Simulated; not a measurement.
# Thickness series of a Pt/LiF/Al junction, part 3 of 6

How fast does the current through Pt/LiF/Al fall with each added layer? The lower electrode is Pt fcc(111), the upper one Al fcc(111); the barrier is LiF rock salt(111) (F and F faces). In the first transport cell, after relaxation, the nearest pair of electrode and barrier is Pt–F at 2.19 Å, along the normal, at the lower face and Al–F at 1.82 Å, along the normal, at the upper one. All share a net of side 2.878 Å, which strains the lower electrode by +2.5 %, the upper one by +0.8 % and the barrier by +0.0 %, against typed lattice constants near PBE's. The first steps treat the bulk electrodes alone.

PBE DFT, plane waves, PAW files (the session's first sound run).

So far. Step 4 (Relaxing the interfaces): The largest force component on a free atom ends at 0.028 eV/Å. The work functions of the outer faces are 5.62 and 4.04 eV.

## Step 5: Transmission over a wide range of energy

This step: PBE DFT, plane waves, PAW files; ballistic transmission by layer matching between semi-infinite leads.

System of this step: Pt/LiF/Al. The cell holds 25 atoms: 8 Pt, 5 F, 4 Li and 8 Al. Cell: a = 2.878 Å, b = 2.878 Å, c = 59.163 Å, α = 90.0°, β = 90.0°, γ = 120.0°. Regions: left electrode, 8 atoms (8 Pt); barrier, 9 atoms (5 F and 4 Li); right electrode, 8 atoms (8 Al). Vacuum lies along c.

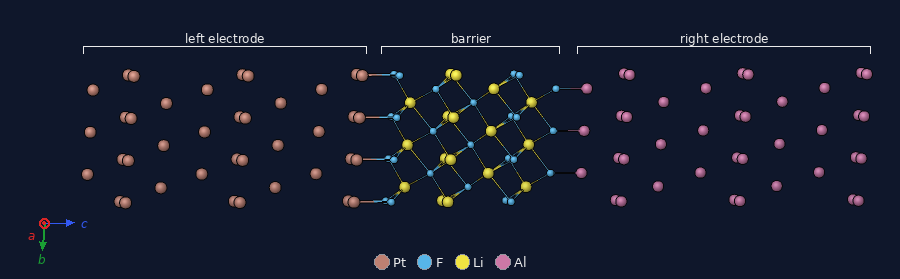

The cell of this step (platinum pink, fluorine blue, lithium yellow, aluminium pink). 1×3×1 cells are drawn. Some periodic images of atoms are drawn too.

The relaxed core is set between ideal electrode layers (this cell holds 9 atomic planes between the electrodes; where that differs from the relaxed slab, whole periods were copied in or cut out without a new relaxation), which the solver continues as semi-infinite leads. A wide energy window on a coarse mesh (18×18) shows where the Fermi level lies against the barrier's bands; the projected density of states shows how far the metals' states reach in.

input.yaml

```yaml
crystal:
  lattice:
    - [2.878, 0.0, 0.0]
    - [-1.439, 2.4924211121, 0.0]
    - [0.0, 0.0, 59.1626719284]
  atoms:
    - { symbol: Pt, position: [0.66666667, 0.33333333, 0.1183178476] }
    - { symbol: Pt, position: [0.0, 0.0, 0.1560362721] }
    - { symbol: Pt, position: [0.33333333, 0.66666667, 0.1937546967] }
    - { symbol: Pt, position: [0.66666667, 0.33333333, 0.2314731213] }
    - { symbol: Pt, position: [0.0, 0.0, 0.2691915458] }
    - { symbol: Pt, position: [0.33333333, 0.66666667, 0.3069099704] }
    - { symbol: Pt, position: [0.66666667, 0.33333333, 0.3446283949] }
    - { symbol: Pt, position: [0.0, 0.0, 0.3821277665] }
    - { symbol: F, position: [0.0, 0.0, 0.4191096252] }
    - { symbol: Li, position: [0.33333333, 0.66666667, 0.435111098] }
    - { symbol: F, position: [0.66666667, 0.33333333, 0.4577808649] }
    - { symbol: Li, position: [0.0, 0.0, 0.4751883679] }
    - { symbol: F, position: [0.33333333, 0.66666667, 0.4977568989] }
    - { symbol: Li, position: [0.66666667, 0.33333333, 0.5151310604] }
    - { symbol: F, position: [0.0, 0.0, 0.5377246521] }
    - { symbol: Li, position: [0.33333333, 0.66666667, 0.5552046308] }
    - { symbol: F, position: [0.66666667, 0.33333333, 0.5765556018] }
    - { symbol: Al, position: [0.66666667, 0.33333333, 0.6073078737] }
    - { symbol: Al, position: [0.0, 0.0, 0.6468094372] }
    - { symbol: Al, position: [0.33333333, 0.66666667, 0.6859548897] }
    - { symbol: Al, position: [0.66666667, 0.33333333, 0.7251003423] }
    - { symbol: Al, position: [0.0, 0.0, 0.7642457948] }
    - { symbol: Al, position: [0.33333333, 0.66666667, 0.8033912473] }
    - { symbol: Al, position: [0.66666667, 0.33333333, 0.8425366999] }
    - { symbol: Al, position: [0.0, 0.0, 0.8816821524] }
kpoints:
  mp_grid: { grid: [12, 12, 1] }
scf:
  occupations: { method: fermi_dirac, width: 0.1 }
  max_iter: 150
hamiltonian:
  xc: pbe
output:
  transmission:
    kmesh: [18, 18]
    e_range: [-2.5, 2.5]
    de: 0.1
    leads: [[3, 4], [21, 22]]
  dos: { projected: true, e_range: [-6, 5], de: 0.05 }
  write_potential: true
  write_density: true
  volumetric_format: npy
  elf: true
```

Run with:

```console
> dft run input.yaml --threads 4 --pin off --max-ram 10240MiB --backend cpu --events-out ev --progress --plain --runs-dir out
```

Numbers of over 12 decimals in the logs are rounded to 6 here.

The program printed:

```text
[...]
Crystal: 25 atoms, lattice volume = 424.385 Å³
Basis set: ecut = 420 eV, 8285 PW (Γ)
Bands: 133, of which v1, the nominal top of the filled ones, is band 108 counted from 1 (107 counted from 0)
Symmetry: 6 space group operations
[...]
k-points: 19 of 144 (time reversal used)
[...]
SCF iter   1: F=—  HF=-109356.637902 eV  |F-HF|=—  |Δ(HF+E_count)|=         —  Δρ=2.02e-2  dr2=2.74e2  ethr=1.77e-3  ⟨swp⟩=6.8  Hψ=10132  notcnv=0  defer=108
[...]
SCF iter  11: F=-109355.999796 eV  HF=-109355.999796 eV  |F-HF|=3.26e-8  |Δ(HF+E_count)|=   7.17e-9  Δρ=1.55e-6  dr2=3.13e-8  ethr=4.65e-11  ⟨swp⟩=2.5  Hψ=4366  notcnv=0
SCF 1 converged in 11 iterations: F = -109355.999796 eV  dr2 = 3.13e-8
[...]
transmission: 184 of 1813 steps passed
transmission: 365 of 1813 steps passed
[...]
transmission: 1813 of 1813 steps passed
WARN: The output density's exchange-correlation potential varies sharply where the density is thin. Do not read a vacuum level from v_tot or v_xc, or from such a field of the output density. On a cell that repeats whose density bears no net charge and no dipole along the vacuum's axis use v_es (v_loc + v_h of the components); under efield.dipole_correction with no amplitude use v_es + v_field, which holds any externa [...]
SCF converged after 11 iterations
Free energy (F): -109355.999796 eV
[...]
Internal energy: -109355.420205 eV  (E = F + TS)
E sigma→0 (E₀):  -109355.710000 eV
Entropy (-TS):   -0.579591 eV (-23.184 meV/atom)
Fermi energy:    8.805499 eV
[...]
--- Band table (eV; the first three rows and the last of 19) ---
  k-point 0: bands = [... 104 lower, 7.7534, 7.7534, 7.9824, 8.2315, 8.2315, 8.6418, 8.6418, 8.8809, ... 21 higher]
  k-point 1: bands = [... 104 lower, 7.5569, 7.7846, 7.8872, 8.2035, 8.2501, 8.6602, 8.7643, 8.9018, ... 21 higher]
  k-point 2: bands = [... 104 lower, 7.7644, 7.8637, 7.9863, 8.2930, 8.6869, 8.7054, 8.9561, 9.4882, ... 21 higher]
  k-point 18: bands = [... 104 lower, 8.3643, 8.3867, 8.4414, 8.4608, 8.5909, 8.6046, 8.6237, 8.8007, ... 21 higher]
--- Transmission ---
  basis      : 61 plane waves across, 49 finite elements along
  points     : 37, standing for a mesh of 18 x 18
  energies   : 51 from -2.500000 to 2.500000 eV about the Fermi level, 0.100000 eV apart; the leads are filled to 0.000000 eV, and channels, transmission and decay are at 0.000000 eV
  crystal 0  : Pt1, at the sites [3, 4], period 2.2315 Å, over 15.62 Å; its Hamiltonian steps by up to 10.8 meV
    offset         : up to 0.0000 Å between an atom of the period and one for which it stands
    channels       : 2.138889e0 a spin
    conductance    : none, the energies end too early or step too widely for 300 K: set another output.transmission.e_range or a lower de, or, where they end at an eighth of basis.ecutwfc, a higher one
    slowest decay  : 0.1840 /Å at (0.3333, 0.3333)
  crystal 1  : Al1, at the sites [21, 22], period 2.3159 Å, over 16.21 Å; its Hamiltonian steps by up to 15.9 meV
[...]
channels       : 1.336420e0 a spin
[...]
slowest decay  : 0.0972 /Å at (0.3333, 0.3333)
  junction   : crystal 0 to crystal 1, 14.11 to 43.36 Å
    transmission   : 3.157919e-7 a spin
[...]
```

Elapsed: 49 s, on 4 threads of Intel Xeon Platinum 8559C (Emerald Rapids), shared host; peak memory 2.1 GiB.

The column dr2 measures how far the density is from self-consistency, as an energy; F and HF (Harris–Foulkes) agree once it is small.

This step gave:

* free energy: -109355.9998 eV
* Fermi energy: 8.805 eV
* level to which the leads are filled: 0 eV from the Fermi level
* transmission at the Fermi level (a spin, zone mean): 3.16e-7
* channels of the lower lead: 2.139
* channels of the upper lead: 1.336
* potential step in the lower lead: 10.8 meV
* potential step in the upper lead: 15.9 meV

One spin. The transmission, zone mean by energy, zero at the Fermi level:

| energy (eV) | transmission, zone mean |
| --- | --- |
| -2.50 | 9.3e-6 |
| -2.20 | 2.0e-6 |
| -1.90 | 9.5e-7 |
| -1.60 | 5.1e-7 |
| -1.30 | 3.0e-7 |
| -1.00 | 1.9e-7 |
| -0.70 | 1.5e-7 |
| -0.40 | 1.7e-7 |
| -0.10 | 1.9e-7 |
| 0.00 | 3.2e-7 |
| 0.10 | 2.6e-7 |
| 0.30 | 3.0e-7 |
| 0.40 | 1.8e-7 |
| 0.70 | 1.4e-7 |
| 1.00 | 1.5e-7 |
| 1.30 | 1.2e-7 |
| 1.60 | 1.3e-7 |
| 1.90 | 1.4e-7 |
| 2.20 | 1.4e-7 |
| 2.50 | 1.5e-7 |

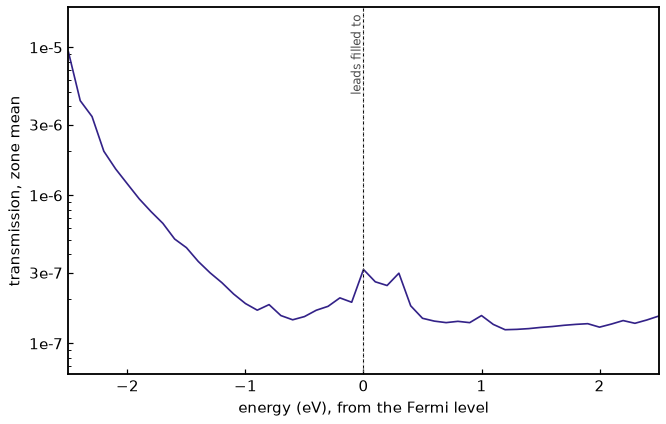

Transmission, zone mean, plotted against energy.

One spin. Open channels, zone mean against energy, zero at the Fermi level:

| energy (eV) | lower lead | upper lead |
| --- | --- | --- |
| -2.500 | 1.55 | 1.18 |
| -2.000 | 1.83 | 1.14 |
| -1.500 | 1.64 | 1.17 |
| -1.000 | 1.70 | 1.23 |
| -0.500 | 1.81 | 1.28 |
| 0.000 | 2.14 | 1.34 |
| 0.500 | 0.667 | 1.48 |
| 1.000 | 0.769 | 1.52 |
| 1.500 | 0.824 | 1.60 |
| 2.000 | 0.852 | 1.67 |
| 2.500 | 0.889 | 1.73 |

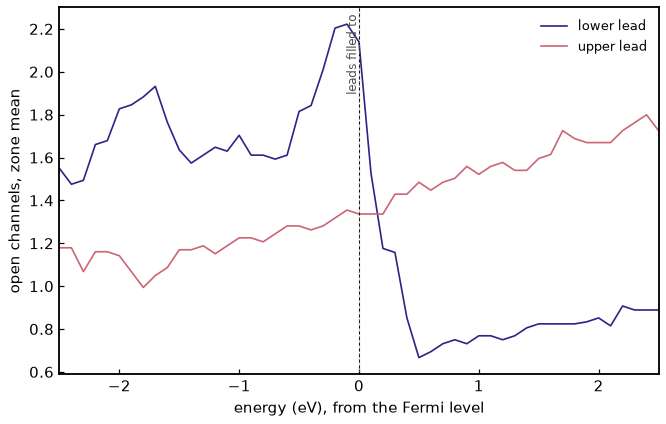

Open channels, zone mean against energy.

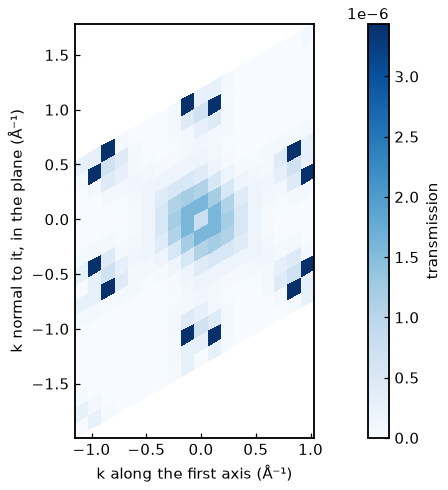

Transmission over k1 and k2. At 0.0000 eV from the Fermi level.

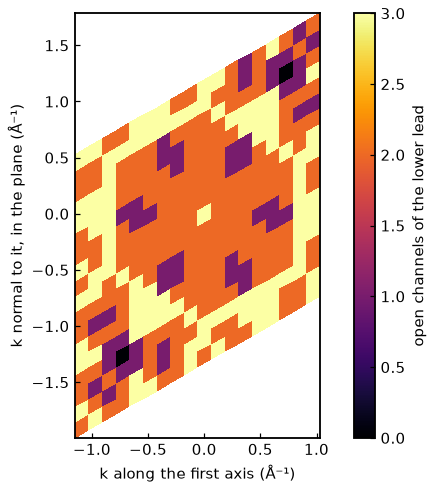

Open channels of the lower lead over k1 and k2. At 0.0000 eV from the Fermi level.

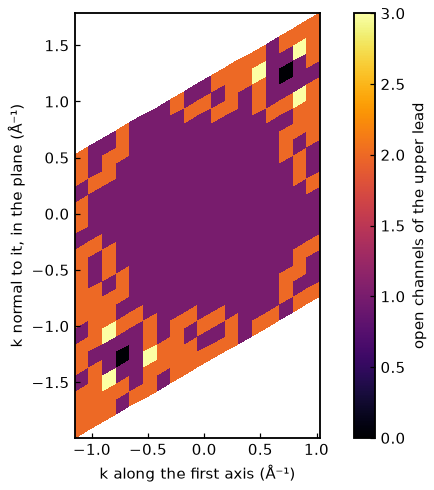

Open channels of the upper lead over k1 and k2. At 0.0000 eV from the Fermi level.

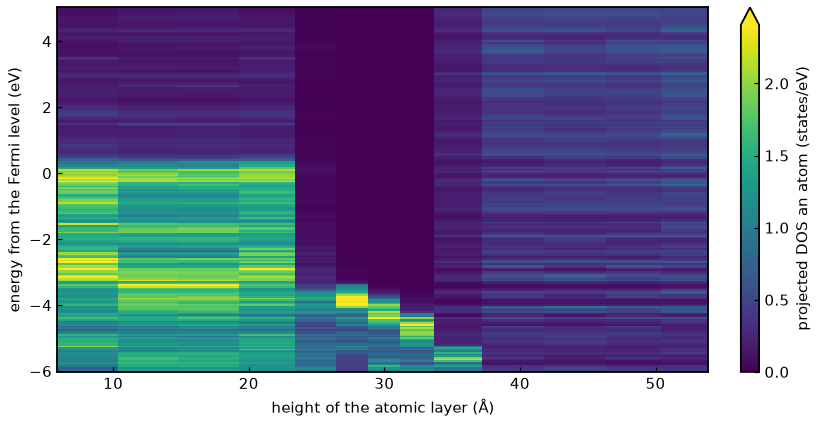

Projected DOS an atom over height of the atomic layer and energy from the Fermi level. Layers: Pt Pt Pt Pt Pt Pt Pt Pt F Li F Li F Li F Li F Al Al Al Al Al Al Al Al; projections on atoms miss part of the total, and the computed bands can run out at the top of the range; a column is the mean of 2 neighbouring layers, the last of those left over.

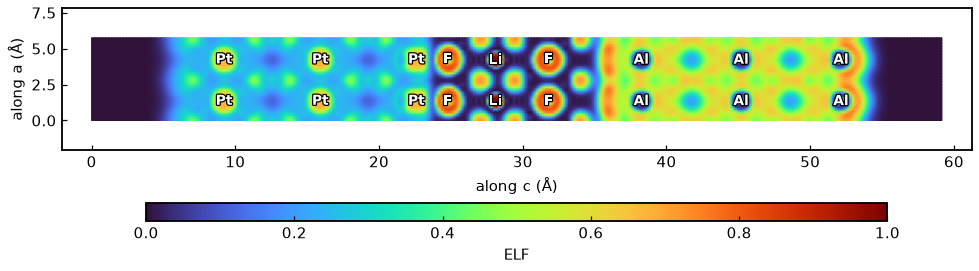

ELF in the ca plane at fractional y = 0.000, with atoms of Pt and F and Li and Al within 0.2 Å of it. It is the smooth field of the valence electrons, not physical close to the nuclei. The map starts off the cell's origin, so that atoms lie inside it.

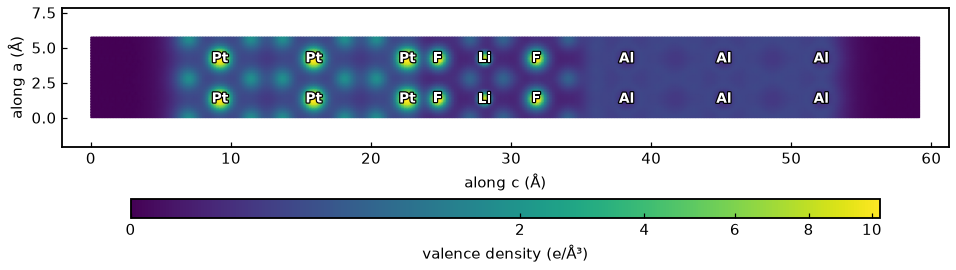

Valence density in the ca plane at fractional y = 0.000, with atoms of Pt and F and Li and Al within 0.2 Å of it. It is the smooth field of the valence electrons, not physical close to the nuclei. The map starts off the cell's origin, so that atoms lie inside it. The colour scale is stretched toward low values.

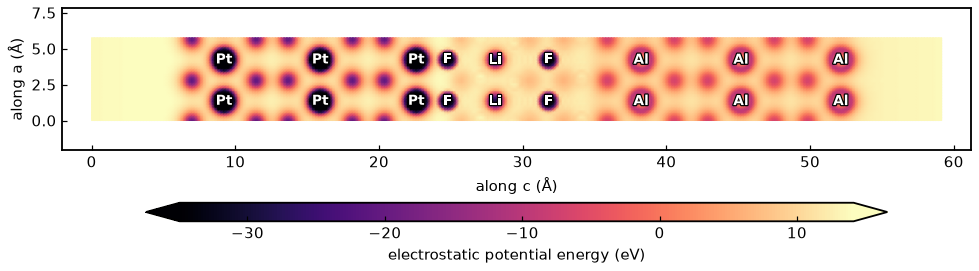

Electrostatic potential energy in the ca plane at fractional y = 0.000, with atoms of Pt and F and Li and Al within 0.2 Å of it. With pseudopotentials it is smooth inside the atoms' cores, unlike the true potential. The map starts off the cell's origin, so that atoms lie inside it.

At the Fermi level the transmission is 3.2e-7, as a zone mean for one spin on this coarse mesh. At the Fermi level the layers of this cell's barrier hold from 9.0e-5 to 0.15 states an eV and atom. In the worse lead the potential repeats within 16 meV, which the program lets pass.

(Part 3 of 6 ends here.)

[Logs are printed without paths, hosts, clocks, repeated set-up lines and the standing remarks that a program may print on its own settings, such as how far it seeks lower states.]

[Hosts, paths, dates, database ids (printed as entryN), source tags and the programs' standing remarks are cut or masked in the printed files.]
